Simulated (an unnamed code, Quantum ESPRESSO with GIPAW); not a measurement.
# The ²⁷Al spectrum of Ca₄Al₆Si₄O₂₁ glass and what it is made of

Aluminosilicate glass of composition Ca₄Al₆Si₄O₂₁, as a cell of 35 atoms that classical molecular dynamics quenched from the melt and PBE relaxed. GIPAW shieldings (PBE, Quantum ESPRESSO) of its 6 Al atoms became shifts by a line fitted to 7 measured values of crystals (zero: Al³⁺ in water), with a scatter of 4.0 ppm, and field gradients by the unnamed code gave the quadrupolar shapes. The spectrum is drawn for fast spinning at 18.8 T, each atom's line broadened by 5 ppm. The legend counts the atoms of each kind, where the number in square brackets is that of bonded anions.

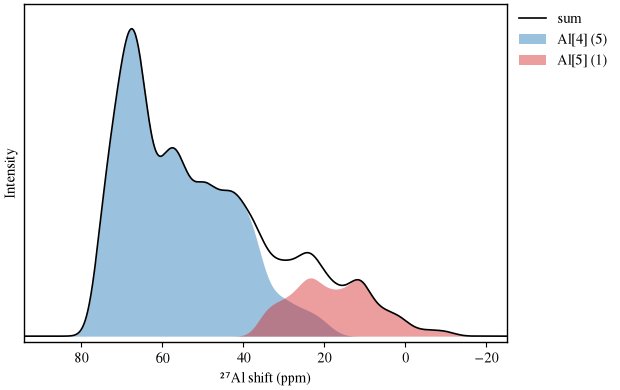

On average the isotropic shift is 72.9 ppm for Al[4] and 38.4 ppm for Al[5] (one atom). Each atom has its own shift. A real glass has so many that they merge into a smooth band; with 6 atoms single humps mean little. At 18.8 T the second-order quadrupolar effect moves the lines to the right of these isotropic shifts, by 17 ppm on average, and gives them a tail; both fall with the square of the field. Real glasses cool far more slowly; the model shows how kinds of atom differ, and its counts of them shouldn't be taken over.

Values given without a source come from calculations.

Wall times in the study that this comes from, which may hold more runs than are used here (PBE, Ca4Al6Si4O21, 35 atoms, k-mesh 2×2×2), on shared hosts:

| program | run | cutoff | hardware | wall time |
| --- | --- | --- | --- | --- |
| unnamed code | cell relaxation | 420 eV | 4 threads of Arm Neoverse V1 | 2.2 min |
| unnamed code | SCF and fields at the nuclei | 420 eV | 4 threads of Arm Neoverse V1 | 22 s |

Each time is that of one step. Some steps read the files of earlier runs, which need not all be listed here.

[This study's Quantum ESPRESSO runs used a patched development version (8.0dev).]
